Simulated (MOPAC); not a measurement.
# C3H5Cl2Ga (SMILES C=C[CH2][Ga]([Cl])[Cl]) at PM6-D3H4

Aim: the vertical ionisation energy of C3H5Cl2Ga at PM6-D3H4, from 2 runs. 

Program for the calculation: MOPAC 23.2.5.

7 further runs of the same task are left out: 7 set aside as unsound or not needed.

## 1. Starting point

C3H5Cl2Ga: 11 atoms, total charge 0, spin state singlet. As SMILES, `C=C[CH2][Ga]([Cl])[Cl]`. The shape was relaxed beforehand at PM6-D3H4. This is one conformer, not always the lowest.

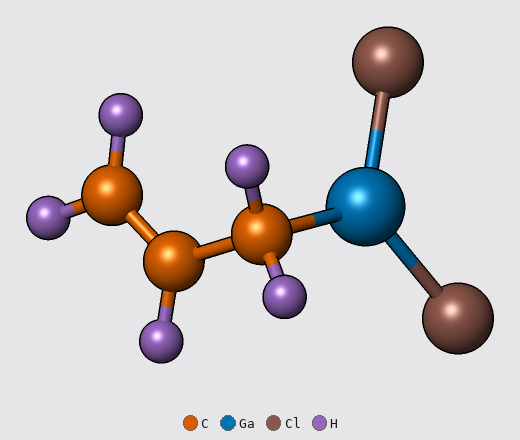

Viewed from a chosen angle; carbon orange, gallium blue, chlorine brown, hydrogen purple.

## 2. Vibrational wavenumbers at PM6-D3H4

job.mop

```
PM6-D3H4 FORCE THERMO AUX(PRECISION=9) THREADS=1
job C3H5Cl2Ga

C -1.119126 1 -0.705735 1 -1.259686 1
C 0.029281 1 -0.867662 1 -0.598700 1
C 0.214986 1 -0.529077 1 0.845176 1
Ga 0.593907 1 1.382132 1 0.835541 1
Cl 2.543453 1 2.171922 1 0.564707 1
Cl -0.947630 1 2.832731 1 0.972147 1
H -1.217540 1 -0.973455 1 -2.311675 1
H -2.024580 1 -0.306511 1 -0.803407 1
H 0.909659 1 -1.290878 1 -1.097880 1
H 1.071726 1 -1.095592 1 1.295701 1
H -0.714163 1 -0.733578 1 1.442065 1
```

Command:

```bash
$ mopac job.mop
```

job.out:

```text
MOPAC v23.2.5
PM6-D3H4 CALCULATION RESULTS
[...]
           Empirical Formula: C3 H5 Ga Cl2  =    11 atoms
      MOLECULAR POINT GROUP   :   C1
[...]
 DIPOLE           X         Y         Z       TOTAL
 POINT-CHG.    -0.122    -0.913     3.279     3.406
 HYBRID        -0.009     0.184    -0.664     0.689
 SUM           -0.131    -0.729     2.615     2.718
          GRADIENT NORM =   0.01562
[...]
          ZERO POINT ENERGY      42.851 KCAL/MOL
[...]
 FREQUENCY            12.51         C  1 -- H  7         +21.6% (999.0%)     38.7%
[...]
 FREQUENCY            62.55         C  1 -- C  2         +31.0% (634.6%)      0.0%
[...]
 FREQUENCY          2695.42         C  1 -- H  8         +45.8% ( 70.4%)     98.5%
[...]
 FREQUENCY          2738.05         C  2 -- H  9         +60.4% ( 77.9%)     99.9%
[...]
 FREQUENCY          2740.75         C  3 -- H 11         +35.1% ( 58.4%)     97.9%
[...]
 FREQUENCY          2817.26         C  1 -- H  7         +50.3% ( 69.3%)     96.7%
[...]
   TEMP. (K)   PARTITION FUNCTION   H.O.F.    ENTHALPY  HEAT CAPACITY ENTROPY
                                   KCAL/MOL   CAL/MOLE    CAL/K/MOL  CAL/K/MOL
 298.00  VIB.     0.1863D+04                  3557.0551    20.4492    26.9002
         ROT.     0.6117D+06                   888.2803     2.9808    29.4585
         INT.     0.1140D+10                  4445.3354    23.4300    56.3586
         TRA.     0.2368D+28                  1480.4672     4.9680    41.4961
         TOT.                      -61.460    5925.8025    28.3980    97.8547
 200.00  VIB.     0.2308D+03                  1806.7241    15.2457    19.8467
         ROT.     0.3364D+06                   596.1613     2.9808    28.2698
[...]
           FORCE CONSTANT IN CARTESIAN COORDINATES (Millidynes/A)
    ATOM   CHEMICAL       X               Y               Z
   NUMBER   SYMBOL  FORCE CONSTANT  FORCE CONSTANT  FORCE CONSTANT
      1       C       13.344458        6.550449        2.064297
      2       C       13.749007        7.428682        2.241539
      3       C        6.416681        6.523480        4.981121
      4      Ga        2.963591        2.162973        4.907715
      5      Cl        1.454304        0.467329        1.286449
      6      Cl        1.420423        1.150481        0.631148
      7       H        1.801861        3.216726        0.353305
      8       H        1.904238        3.123399        0.366678
      9       H        1.782838        3.292508        0.381263
     10       H        3.500299        0.801559        1.050682
[...]
 * JOB ENDED NORMALLY *
[...]
```

Run time: 0.61 s. Hardware: 1 thread of Arm Neoverse N1, shared host.

## 3. The doublet cation: the energy at PM6-D3H4

run.mop

```
PM6-D3H4 1SCF DOUBLET CHARGE=1 DISP AUX(PRECISION=6) T=10M THREADS=1
PM6-D3H4 energy

C -1.119126 1 -0.705735 1 -1.259686 1
C 0.029281 1 -0.867662 1 -0.598700 1
C 0.214986 1 -0.529077 1 0.845176 1
Ga 0.593907 1 1.382132 1 0.835541 1
Cl 2.543453 1 2.171922 1 0.564707 1
Cl -0.947630 1 2.832731 1 0.972147 1
H -1.217540 1 -0.973455 1 -2.311675 1
H -2.024580 1 -0.306511 1 -0.803407 1
H 0.909659 1 -1.290878 1 -1.097880 1
H 1.071726 1 -1.095592 1 1.295701 1
H -0.714163 1 -0.733578 1 1.442065 1
```

Command:

```bash
$ mopac run.mop
```

run.out (excerpt; [...] marks lines left out):

```text
MOPAC v23.2.5
PM6-D3H4 CALCULATION RESULTS
[...]
           Empirical Formula: C3 H5 Ga Cl2  =    11 atoms
      MOLECULAR POINT GROUP   :   C1
[...]
     SCF FIELD WAS ACHIEVED
[...]
                              SUM =        164.23759 KCAL/MOL = FINAL HEAT OF FORMATION
          TOTAL ENERGY            =       -996.68179 EV
          ELECTRONIC ENERGY       =      -3310.87086 EV
          CORE-CORE REPULSION     =       2314.18906 EV
          COSMO AREA              =        160.69 SQUARE ANGSTROMS
          COSMO VOLUME            =        157.44 CUBIC ANGSTROMS
          IONIZATION POTENTIAL    =         15.083026 EV
          ALPHA SOMO LUMO (EV)    =        -15.142 -6.491
          BETA  SOMO LUMO (EV)    =        -15.083 -9.289
          NO. OF ALPHA ELECTRONS  =         17
          NO. OF BETA  ELECTRONS  =         16
          MOLECULAR WEIGHT        =        181.7135         POINT GROUP:  C1
[...]
                             CARTESIAN COORDINATES
   1    C       -1.119126000    -0.705735000    -1.259686000
[...]
              NET ATOMIC CHARGES AND DIPOLE CONTRIBUTIONS
  ATOM NO.   TYPE          CHARGE      No. of ELECS.   s-Pop       p-Pop       d-Pop
    1          C          -0.080854        4.0809     1.17062     2.91023
    2          C           0.125533        3.8745     1.14934     2.72512
    3          C          -0.366618        4.3666     1.11679     3.24983
    4         Ga           0.198736        2.8013     1.22020     1.58107
    5         Cl           0.029939        6.9701     1.99439     4.97305     0.00262
    6         Cl           0.010274        6.9897     1.99440     4.99269     0.00264
    7          H           0.209894        0.7901     0.79011
    8          H           0.205482        0.7945     0.79452
    9          H           0.196501        0.8035     0.80350
   10          H           0.236269        0.7637     0.76373
   11          H           0.234846        0.7652     0.76515
 DIPOLE           X         Y         Z       TOTAL
 POINT-CHG.    -3.257    -8.572    -4.115    10.051
 HYBRID        -0.016     0.066     0.107     0.127
 SUM           -3.272    -8.506    -4.009     9.956
[...]
                    (S**2)  =    0.763425
[...]
 * JOB ENDED NORMALLY *
[...]
```

Wall time 0.06 s (1 thread of Arm Neoverse N1, shared host).

## 4. What came out

Level: PM6-D3H4.

| quantity | value |
| --- | --- |
| run 2, PM6-D3H4: heat of formation | -61.5 kcal/mol |
| run 2, PM6-D3H4: lowest harmonic wavenumber | 13 cm⁻¹ |
| run 2, PM6-D3H4: highest harmonic wavenumber | 2817 cm⁻¹ |
| run 2, PM6-D3H4: zero-point energy | 179.3 kJ/mol |
| doublet cation: total energy | -36.62738 Eh |
| doublet cation: HOMO energy (over α and β) | -15.08 eV |
| doublet cation: LUMO energy (over α and β) | -9.29 eV |
| doublet cation: dispersion energy | -5.53 kJ/mol |
| doublet cation: heat of formation | 164.2 kcal/mol |
| doublet cation: ⟨S²⟩ | 0.763 |
| vertical ionisation energy (to the doublet cation) | 9.787 eV |

In words: The vertical ionisation energy comes to 9.79 eV (226 kcal/mol). All 27 modes (run 2, PM6-D3H4) are real, though the softest (13 cm⁻¹) is within numerical noise.
